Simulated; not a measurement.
# GW calculation of KCl

- system: KCl (2 atoms in the cell)
- method: DFT, LDA, plane waves, PAW, no spin polarisation

The structure was built on a prototype by a generator. Some settings of this run were made unusual or wrong on purpose. The geometry comes from this level: r2SCAN. Figures and captions count atoms from 1; the log counts them from 0 in places.

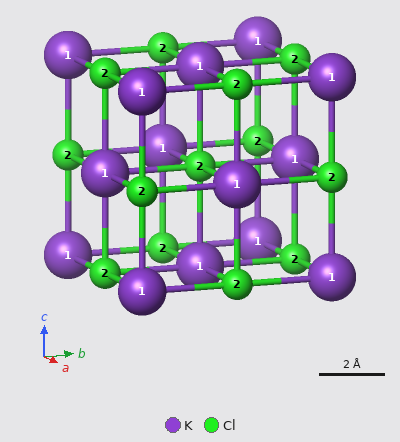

Figure 1. The structure as given in the input (ball-and-stick view of the cell 4 times as large as that of the calculation, set on its symmetry axes, seen slightly off an axis; atoms are numbered from 1 in the order of the input). Near neighbours in the crystal (not all of them lie inside the picture): K has 6 Cl at 3.14 Å; Cl has 6 K at 3.14 Å.

Outcome

```tsv
quantity	value
outcome	converged
space group (tolerance 0.01 Å)	Fm-3m (225)
electrons treated	16
free energy	−2544.2505 eV
Fermi energy	0.598 eV
gap on the k-point mesh	4.75 eV
quasiparticle gap on the mesh	7.68 eV
hardware	4 threads of an x86-64 CPU, shared host
wall time	5.7 s (CPU time 8.8 s)
peak memory	0.29 GiB
```

Some settings of this run were drawn to be unusual or wrong. It converged; results that depend on the unusual settings are not reference values. The GW levels are not extrapolated in basis or mesh.

The input
```yaml
crystal:
  lattice:
    - [0.0, 3.1448483172, 3.1448483172]
    - [3.1448483172, 0.0, 3.1448483172]
    - [3.1448483172, 3.1448483172, 0.0]
  atoms:
    - { symbol: K, position: [0.0, 0.0, 0.0] }
    - { symbol: Cl, position: [0.5, 0.5, 0.5] }
kpoints:
  mp_grid: { grid: [4, 4, 4] }
hamiltonian:
  xc: lda
scf:
  occupations: { method: fixed }
gw:
  n_empty_bands: 30
  ecut_chi: 10
  qp_bands: [v1, c1]
  qp_kpoints: band_edges
  screening: { model: contour_deformation }
```

Run as:
```bash
dft run input.yaml --threads 4 --pin off --max-ram 3686MiB --backend cpu --events-out ev --progress --plain --runs-dir out
```

Output
```
Engine: dft, x86_64-unknown-linux-gnu
Pseudopotentials: kind: paw
Pseudopotential: K, paw, valence charge 9, recommended cutoff 420 eV (normal), K.paw
Pseudopotential: Cl, paw, valence charge 7, recommended cutoff 420 eV (normal), Cl.paw
Functional definition: SPW92
  exchange = slater_x
  correlation = pw_c
Crystal: 2 atoms, lattice volume = 62.206 Å³
Basis set: ecut = 420 eV, 1243 PW (Γ)
Bands: 12, of which v1, the nominal top of the filled ones, is band 8 counted from 1 (7 counted from 0)
Symmetry: 48 space group operations
Space group: Fm-3m (ITA 225), of the structure as read, at distance tolerance 4.0e-5 Å
k-points: 8 of 64
Non-local potential: K, projectors of the file, l = 0: 3, l = 1: 2, l = 2: 2
Non-local potential: Cl, projectors of the file, l = 0: 2, l = 1: 2, l = 2: 2
PAW form: soft (Blöchl's): semilocal exchange-correlation on the pseudo side does not see the compensation charge
PAW frozen core: K, regenerated for the run's functional, and the local potential with it (the file was generated under x = pbe(κ = 0.804, μ = 0.2195149727645171), c = pbe(β = 0.06672455060314922))
PAW frozen core: Cl, regenerated for the run's functional, and the local potential with it (the file was generated under x = pbe(κ = 0.804, μ = 0.2195149727645171), c = pbe(β = 0.06672455060314922))
PAW one-centre angular grid: K, 110 points (default); XC on 64 Gauss nodes
PAW one-centre angular grid: Cl, 110 points (default); XC on 64 Gauss nodes
Initial density: superposition of atomic densities (neutral atoms: chi_scale 0, normalization atom), corrected by the library's trained network
Initial wavefunctions: pseudopotential atomic-orbital guess
Functional: x = slater, c = lda
SCF iter   1: F=—  HF=-2544.259263 eV  |F-HF|=—  |Δ(HF+E_count)|=         —  Δρ=6.16e-3  dr2=2.31e-2  ethr=1.77e-3  ⟨swp⟩=4.4  Hψ=517  notcnv=0  defer=13
preconditioner: auto → none  [insulator: Δε(μ)=4.627 eV  Ē_g=14.845 eV  n_scr=14 (ndim 8)  ℏωp=17.6 eV  f_vac=0.079  ε∞_Penn≈2.4]
SCF iter   2: F=—  HF=-2544.251286 eV  |F-HF|=—  |Δ(HF+E_count)|=   7.98e-3  Δρ=2.81e-3  dr2=2.13e-3  ethr=1.44e-4  ⟨swp⟩=2.4  Hψ=210  notcnv=0  defer=14
SCF iter   3: F=—  HF=-2544.250632 eV  |F-HF|=—  |Δ(HF+E_count)|=   6.54e-4  Δρ=9.48e-4  dr2=3.19e-4  ethr=1.33e-5  ⟨swp⟩=2.9  Hψ=167  notcnv=0  defer=14
SCF iter   4: F=—  HF=-2544.250533 eV  |F-HF|=—  |Δ(HF+E_count)|=   9.94e-5  Δρ=8.50e-5  dr2=3.48e-6  ethr=2.00e-6  ⟨swp⟩=2.1  Hψ=127  notcnv=0  defer=4
iter 5 did not close the SCF: its close was put off for the readings that it lacked (scf_convergence_deferred on its scf_iter line)
SCF iter   5: F=-2544.250532 eV  HF=-2544.250532 eV  |F-HF|=7.00e-9  |Δ(HF+E_count)|=   9.50e-7  Δρ=1.47e-5  dr2=3.16e-8  ethr=2.18e-8  ⟨swp⟩=2.9  Hψ=154  notcnv=0
SCF iter   6: F=-2544.250532 eV  HF=-2544.250532 eV  |F-HF|=3.09e-11  |Δ(HF+E_count)|=   8.33e-9  Δρ=1.05e-6  dr2=3.38e-10  ethr=1.98e-10  ⟨swp⟩=2.6  Hψ=402  notcnv=0
SCF 1 converged in 6 iterations: F = -2544.250532 eV  dr2 = 3.38e-10
  greatest PAW one-centre occupation: 0.985 electrons in one spin orbital (limit 2), on the K atom at site 0 (counted from 0), in its partial waves of l = 0
NSCF: frozen V_eff on 8 k-points
G₀W₀ screening: q 1/8
G₀W₀ screening: q 2/8 (q-point 5)
G₀W₀ screening: q 3/8 (q-point 6)
G₀W₀ screening: q 4/8 (q-point 2)
G₀W₀ screening: q 5/8 (q-point 4)
G₀W₀ screening: q 6/8 (q-point 8)
G₀W₀ screening: q 7/8 (q-point 3)
G₀W₀ screening: q 8/8 (q-point 7)
G₀W₀ self-energy: k 1/7
G₀W₀ self-energy: k 2/7
G₀W₀ self-energy: k 3/7
G₀W₀ self-energy: k 4/7
G₀W₀ self-energy: k 5/7
G₀W₀ self-energy: k 6/7
G₀W₀ self-energy: k 7/7
NSCF: frozen V_eff on 1 k-points
SCF converged after 6 iterations
Free energy (F): -2544.250532 eV
Harris-Foulkes:  -2544.250532 eV  (|F-HF|=3.09e-11)
Internal energy: -2544.250532 eV  (E = F + TS)
E sigma→0 (E₀):  -2544.250532 eV
Fermi energy:    0.598125 eV
--- Per-component energies (eV) ---
  E_band       = -134.365278
  E_kinetic    = 414.736755
  E_local      = -836.351483  (includes V_loc(G=0)·N_el)
  E_nonlocal   = 45.501565
  E_hartree    = 277.784834
  E_xc         = -239.004302
  E_vxc        = -285.141722  (∫ρ·V_xc dr)
  E_paw        = -1367.912690  (= ΣΔE_a)
  E_vpaw       = -28.680460  (= ΣTr[D̂ρ^β])
  E_aug_tail   = 0.000095  (compensation charges beyond the density's cutoff)
  E_ewald      = -839.453298
  E_core_change = 0.447992  (= ΣΔE_core)
  E_smearing   = -0.000000  (= −TS)
  E_closure    = -0.000000  (closes the sum)
  Σ components = -2544.250532   (vs F -2544.250532, Δ=0.00e0)
--- Band table (eV; the first three rows and the last of 8) ---
  k-point 0: bands = ["-26.2784", "-11.4583", "-9.9369", "-9.9369", "-9.9369", "0.5981", "0.5981", "0.5981", "5.3458", "8.6736", "8.6736", "8.6736"]
  k-point 1: bands = ["-26.2724", "-11.5594", "-9.9421", "-9.9421", "-9.8086", "-0.0397", "0.4180", "0.4180", "6.6359", "8.4244", "9.4323", "9.4323"]
  k-point 2: bands = ["-26.2665", "-11.6480", "-9.9473", "-9.9473", "-9.6919", "-0.5347", "0.2511", "0.2511", "7.7749", "8.8602", "10.8640", "10.8640"]
  k-point 7: bands = ["-26.2630", "-11.4515", "-10.0459", "-10.0459", "-9.8462", "0.0777", "0.0939", "0.0939", "8.2834", "8.2834", "9.7009", "10.1773"]
--- G₀W₀: contour deformation, 5 samples at zero and on the imaginary axis and 2 off it, 64 q-points, 30 empty bands' worth ---
  eigenvalues of the whole cell's RPA ε∞ on this k-mesh (on a slab, of 1 + 4πα/V) = 2.6844, 2.6844, 2.6844; static W/v taken at q = 0 is 0.372518
  bands read: the sum over 38 bands ends inside a degenerate multiplet in 4 slots, whose members it reads at an even weight; the widest, k=0: bands 37 to 39 (counted from 1) at 2/3 each
  gw.qp_kpoints: band_edges: 7 of 8 stored k-points solved, in 1 pass; an edge of the gap read off the rows below is read off those points alone
    valence top: of the k-points left out ik 7 came nearest to being solved in a further pass, in band 8 (counted from 1, as in the quasiparticle table): it holds the edge there only if its correction is more favourable than any solved in that band by at least 0.504 eV; those differ by 0.031 eV
    conduction bottom: of the k-points left out ik 7 came nearest to being solved in a further pass, in band 9 (counted from 1, as in the quasiparticle table): it holds the edge there only if its correction is more favourable than any solved in that band by at least 2.897 eV; those differ by 0.309 eV
    ik  band        ε_KS         Σx   Σc(E_QP)       V_xc       Z   E_QP_lin       E_QP  E_QP is
     0     8      0.5981   -20.7390     2.6920   -16.4495  0.8485    -1.0294    -0.9993  root
     0     9      5.3458    -4.3602    -2.9890    -8.6812  0.8645     6.6925     6.6778  root
     1     8      0.4180   -20.3998     2.7110   -16.0840  0.8464    -1.2181    -1.1868  root
     1     9      6.6359    -5.1025    -3.0523    -9.5476  0.8603     8.0465     8.0286  root
     2     8      0.2511   -20.1242     2.7369   -15.7728  0.8443    -1.3961    -1.3634  root
     2     9      7.7749    -3.8773    -3.1377    -8.3061  0.8570     9.0824     9.0660  root
     3     8      0.4606   -20.5476     2.7121   -16.2232  0.8469    -1.1830    -1.1516  root
     3     9      6.8396    -5.0383    -3.0869    -9.6232  0.8603     8.3587     8.3376  root
     4     8      0.3067   -20.3066     2.7372   -15.9482  0.8450    -1.3471    -1.3144  root
     4     9      7.6288    -3.8131    -3.1519    -8.5650  0.8593     9.2540     9.2288  root
     5     8      0.2659   -20.1712     2.7374   -15.8190  0.8445    -1.3816    -1.3489  root
     5     9      7.8413    -5.1114    -3.1890    -9.8220  0.8555     9.3872     9.3629  root
     6     8      0.3628   -20.4918     2.7389   -16.1245  0.8457    -1.2982    -1.2655  root
     6     9      6.7627    -3.2927    -3.0613    -7.9213  0.8632     8.3521     8.3300  root
```
